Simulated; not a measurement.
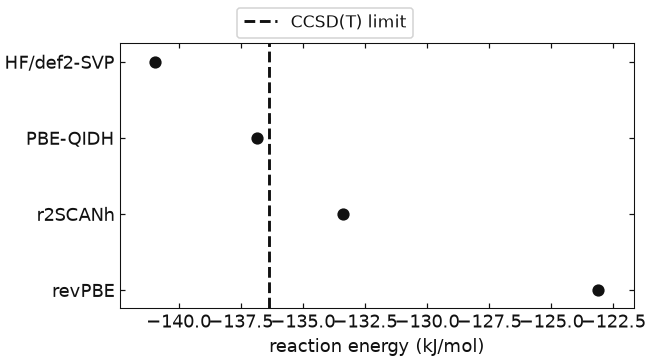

Electronic reaction energy of CH₃AlClFO (O[CH2][Al]([F])[Cl]) + CH₄Se (C[SeH]) → CH₃AlClFSe (C[Se][Al]([F])[Cl]) + CH₄O (CO) (SMILES in brackets) at several levels (functionals in def2-TZVPP unless a basis is named), isolated molecules at PBE0-D4 triple-zeta geometries, minima by their frequencies, no zero-point or thermal terms. The line is frozen-core CCSD(T) at the basis limit (MP2 extrapolated from triple and quadruple zeta, plus CCSD(T) less MP2 in a smaller set). PBE-QIDH holds a correlation term that converges slowly with the basis, so part of the distance to the limit is basis error. No dispersion term is added to PBE-QIDH. The distance of HF/def2-SVP to the limit includes basis error.

> What do zero-point energy and temperature add?

Zero-point change 10.5 kJ/mol; at 298.15 K and 1 bar the CCSD(T) limit plus thermal terms gives an enthalpy of reaction of −125.1 and a free energy of −125.3 kJ/mol (harmonic PBE0-D4 modes, ideal gas).

> Which level comes closest to the line (CCSD(T) limit), and which misses most?

Closest PBE-QIDH (−136.8 kJ/mol), against −136.4 kJ/mol; farthest revPBE (−123.1 kJ/mol).

Note: no scalar relativity up to krypton; outer-core shells are correlated without core-valence functions, which makes the correlated values less sure; one conformer of each flexible molecule.
